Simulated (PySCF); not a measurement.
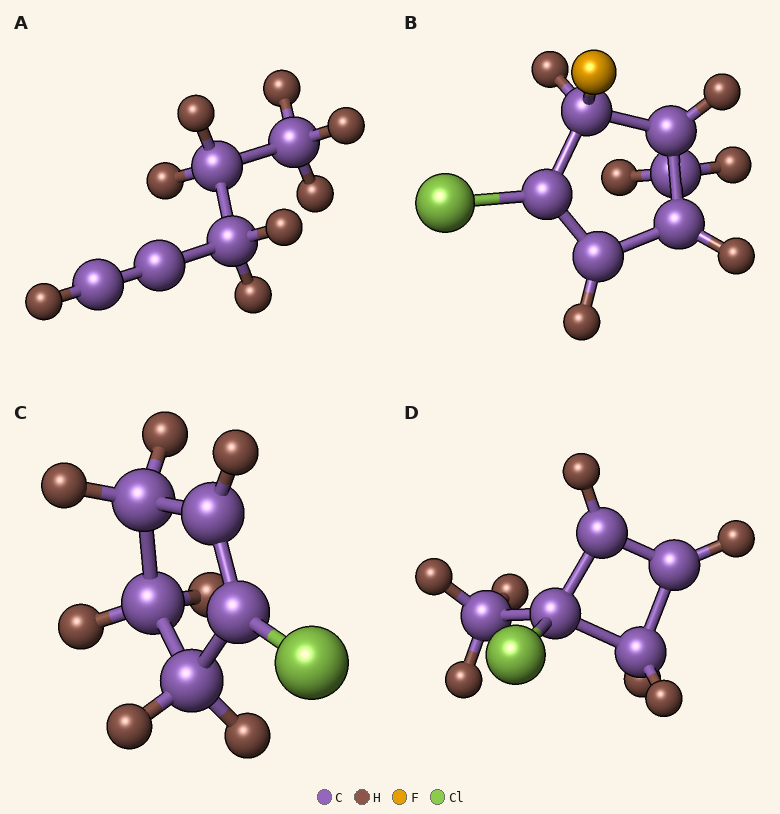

Simulated data, not a measurement (program: PySCF).

Question: Which panel belongs to which SMILES?
(1) ClC1=CCCC1
(2) C[C@]1(Cl)C=CC1
(3) F[C@@H]1C(Cl)=C[C@H]2C[C@@H]12
(4) C#CCCC

Answer: A is (4), B is (3), C is (1), D is (2).

Cost: 4 timed runs behind this (inputs of 13 to 14 atoms) took 14 to 48 s of wall time each, on one thread (processor not recorded).
